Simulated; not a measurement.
A series of calculations on HfNH₄SCl₃

## 1. Relaxation

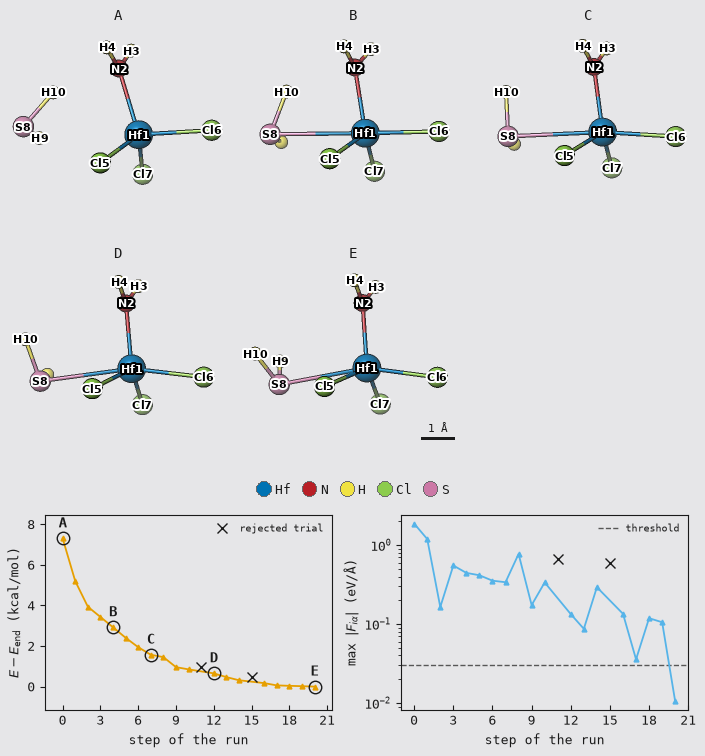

Frames of a relaxation of HfNH4SCl3, marked on the history of the run. A ball-and-stick model, seen at a tilt.

The run was meant to prepare an end point of a later path (reaction) calculation, from a guessed geometry; whether the relaxed structure still is that end point isn't judged here.

Method: RKS PBE/def2-SVP. (no spin polarisation; force threshold 0.03 eV/Å; at most 50 steps)

Describe the path.

The largest move after the best rigid fit is that of H10, 1.35 Å. By element the largest moves are H 1.35 Å, S 0.88 Å, Cl 0.55 Å, Hf 0.30 Å, N 0.30 Å. Near-neighbour distances that change, for instance: Hf1–S8 3.747 → 2.929 Å, Hf1–H10 3.131 → 3.476 Å, Hf1–N2 2.150 → 2.015 Å, Hf1–Cl5 2.351 → 2.395 Å. New bonds form, among them: Hf1–S8 (3.75 → 2.93 Å). Among the angles between lasting bonds that change: Cl5–Hf1–Cl7 120.7° → 133.4°, Cl5–Hf1–Cl6 104.9° → 98.0°, Cl6–Hf1–Cl7 103.9° → 98.0°. After 18 accepted moves (20 points after the start) the energy has fallen by 7.30 kcal/mol. Largest force component: 1.9 eV/Å at the start, 0.01 eV/Å at the end. The line search rejected the trial steps at points 11, 15 of the run, counted from 0. The run took 47 s on 4 threads of Arm Neoverse V2 (shared host), peak memory 0.23 GiB. From step 0 to 4: S8 moves most (0.47 Å), energy −4.38 kcal/mol. From step 4 to 7: H10 moves most (0.49 Å), energy −1.35 kcal/mol. From step 7 to 12: H10 moves most (0.51 Å), energy −0.92 kcal/mol. From step 12 to 20: H10 moves most (0.55 Å), energy −0.65 kcal/mol.

```json
{"step": "0", "E − E(0), kcal/mol": "0.00", "largest force component, eV/Å": "1.8715", "note": ""}
{"step": "1", "E − E(0), kcal/mol": "-2.10", "largest force component, eV/Å": "1.1945", "note": ""}
{"step": "2", "E − E(0), kcal/mol": "-3.37", "largest force component, eV/Å": "0.1644", "note": ""}
{"step": "3", "E − E(0), kcal/mol": "-3.87", "largest force component, eV/Å": "0.5519", "note": ""}
{"step": "4", "E − E(0), kcal/mol": "-4.38", "largest force component, eV/Å": "0.4447", "note": ""}
{"step": "5", "E − E(0), kcal/mol": "-4.90", "largest force component, eV/Å": "0.4152", "note": ""}
{"step": "6", "E − E(0), kcal/mol": "-5.36", "largest force component, eV/Å": "0.3543", "note": ""}
{"step": "7", "E − E(0), kcal/mol": "-5.73", "largest force component, eV/Å": "0.3389", "note": ""}
{"step": "8", "E − E(0), kcal/mol": "-5.85", "largest force component, eV/Å": "0.7729", "note": ""}
{"step": "9", "E − E(0), kcal/mol": "-6.34", "largest force component, eV/Å": "0.1740", "note": ""}
{"step": "10", "E − E(0), kcal/mol": "-6.45", "largest force component, eV/Å": "0.3365", "note": ""}
{"step": "11", "E − E(0), kcal/mol": "-6.35", "largest force component, eV/Å": "0.6718", "note": "rejected"}
{"step": "12", "E − E(0), kcal/mol": "-6.65", "largest force component, eV/Å": "0.1335", "note": ""}
{"step": "13", "E − E(0), kcal/mol": "-6.83", "largest force component, eV/Å": "0.0870", "note": ""}
{"step": "14", "E − E(0), kcal/mol": "-6.99", "largest force component, eV/Å": "0.2931", "note": ""}
{"step": "15", "E − E(0), kcal/mol": "-6.85", "largest force component, eV/Å": "0.5937", "note": "rejected"}
{"step": "16", "E − E(0), kcal/mol": "-7.13", "largest force component, eV/Å": "0.1348", "note": ""}
{"step": "17", "E − E(0), kcal/mol": "-7.24", "largest force component, eV/Å": "0.0358", "note": ""}
{"step": "18", "E − E(0), kcal/mol": "-7.26", "largest force component, eV/Å": "0.1187", "note": ""}
{"step": "19", "E − E(0), kcal/mol": "-7.28", "largest force component, eV/Å": "0.1054", "note": ""}
{"step": "20", "E − E(0), kcal/mol": "-7.30", "largest force component, eV/Å": "0.0105", "note": ""}
```

Limits of the set-up: the start holds two separate molecules, 2.3 Å apart at their closest, whose relative position is a soft coordinate and is computed without a dispersion correction.

## 2. Relaxation

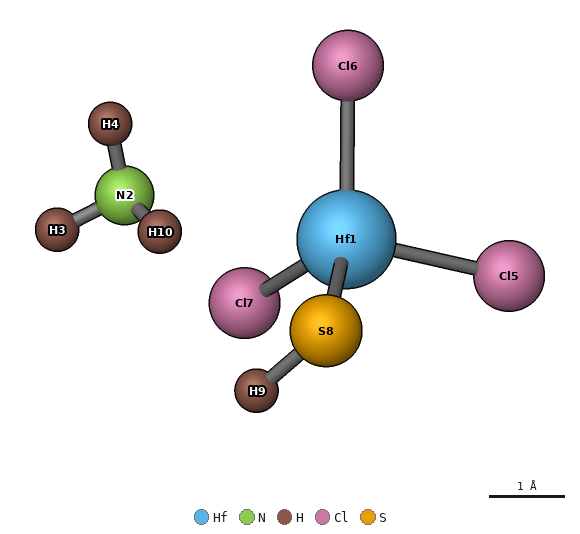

This is the input geometry for a relaxation of HfNH₄SCl₃. A ball-and-stick model, seen at a tilt.

The run was meant to prepare an end point of a later path (reaction) calculation, from a guessed geometry; whether the relaxed structure still is that end point isn't judged here.

These are results of an electronic-structure code, RKS PBE/def2-SVP, not measurements.

Input
```yaml
crystal:
  periodic: [false, false, false]
  atoms:
    - { symbol: Hf, position_ang: [0.584913, -0.431363, -0.517996] }
    - { symbol: "N", position_ang: [-0.441741, -0.421408, 2.714574] }
    - { symbol: H, position_ang: [-1.134162, -1.021009, 3.179323] }
    - { symbol: H, position_ang: [-0.436699, 0.480684, 3.207004] }
    - { symbol: Cl, position_ang: [1.656477, -0.520784, -2.594273] }
    - { symbol: Cl, position_ang: [0.590463, 1.859042, 0.003796] }
    - { symbol: Cl, position_ang: [-1.512382, -1.432701, -0.85987] }
    - { symbol: S, position_ang: [2.079806, -1.788132, 1.004468] }
    - { symbol: H, position_ang: [1.081662, -2.713082, 1.136034] }
    - { symbol: H, position_ang: [0.497362, -0.856247, 2.854041] }
basis:
  gaussian: { orbitals: def2-SVP }
hamiltonian:
  xc: pbe
relax:
  f_tol: 0.03
  max_steps: 50
```

Launched with:
```bash
dft run input.yaml --threads 4 --pin off --max-ram 5120MiB --backend cpu --events-out ev --progress --plain --runs-dir out
```

Q: What does the optimiser find from here?

A: The largest move after the best rigid fit is that of H9, 1.61 Å. By element the largest moves are H 1.61 Å, Cl 0.82 Å, S 0.66 Å, Hf 0.62 Å, N 0.36 Å. Some distances before and after: Hf1–H3 4.120 → 2.990 Å, Hf1–H4 3.969 → 2.962 Å, Hf1–N2 3.392 → 2.434 Å, Hf1–H10 3.400 → 2.992 Å. New bonds form, among them: Hf1–N2 (3.39 → 2.43 Å). Bond angles that change, for instance: Cl5–Hf1–S8 104.1° → 96.4°, Hf1–S8–H9 89.4° → 95.8°, Cl6–Hf1–S8 112.8° → 117.6°. Among other motions, groups turn about Hf1–S8 by about 115°. After 23 accepted moves (25 points after the start) the energy has fallen by 19.4 kcal/mol. The largest force component goes from 0.92 to 0.0093 eV/Å. The line search rejected the trial steps at points 10, 17 of the run, counted from 0.

The structure at the end:

```xyz
10

Hf    0.3867   -0.5178    0.0625
N    -0.3697   -0.3438    2.3696
H    -0.8121   -1.2094    2.7124
H    -1.0722    0.4040    2.4695
Cl    1.3281   -0.9252   -2.0715
Cl    0.9732    1.7590    0.4294
Cl   -1.9177   -0.9651   -0.3233
S     1.6842   -2.2440    1.2698
H     2.3735   -2.6831    0.1810
H     0.3917   -0.1198    3.0276
```

The end point in the same view:

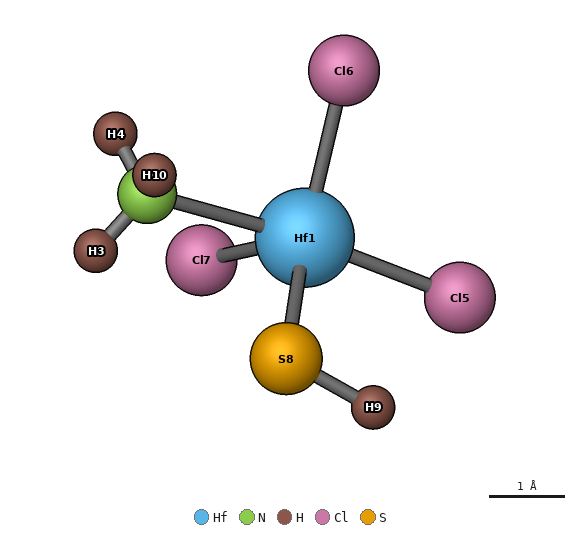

Limits of the set-up: the start holds two separate molecules, 2.6 Å apart at their closest, whose relative position is a soft coordinate and is computed without a dispersion correction.

## 3. Path

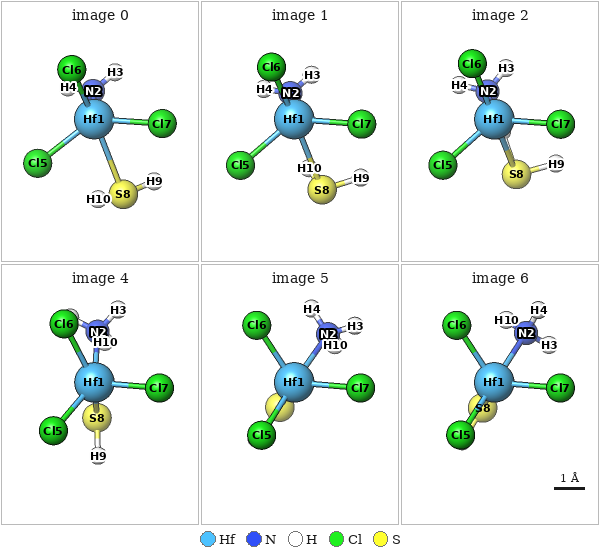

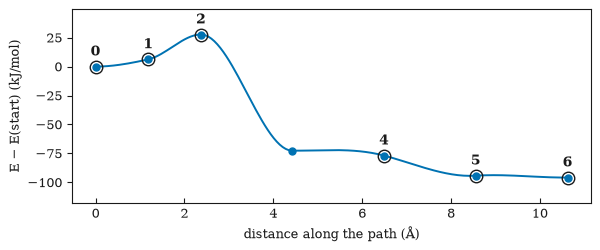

A search for the minimum-energy path of HfNH4SCl3 by the nudged elastic band. Images are numbered from 0 (start) to 6 (end). A ball-and-stick model, seen from a free direction.

All numbers below come from an electronic-structure code, RKS PBE/def2-SVP. Run with 5 movable images; climbing image; force threshold 0.05 eV/Å; iteration limit 60; starting path through a guess of the saddle point.

### Describe the mechanism and the energy profile.

A hydrogen atom shifts from one atom to another. Breaking: S8–H10 (1.36 → 1.55 at the top → 3.05 Å). Forming: N2–H10 (3.64 → 1.50 at the top → 1.03 Å). The energy climbs by 27.7 kJ/mol to image 2 and then falls by 123.6 kJ/mol, so the end point sits at −95.8 kJ/mol. The band converged in 20 iterations, with a climbing image at the top. At the top, the vibrational analysis gives one imaginary mode (611i cm⁻¹), as a transition state must have.
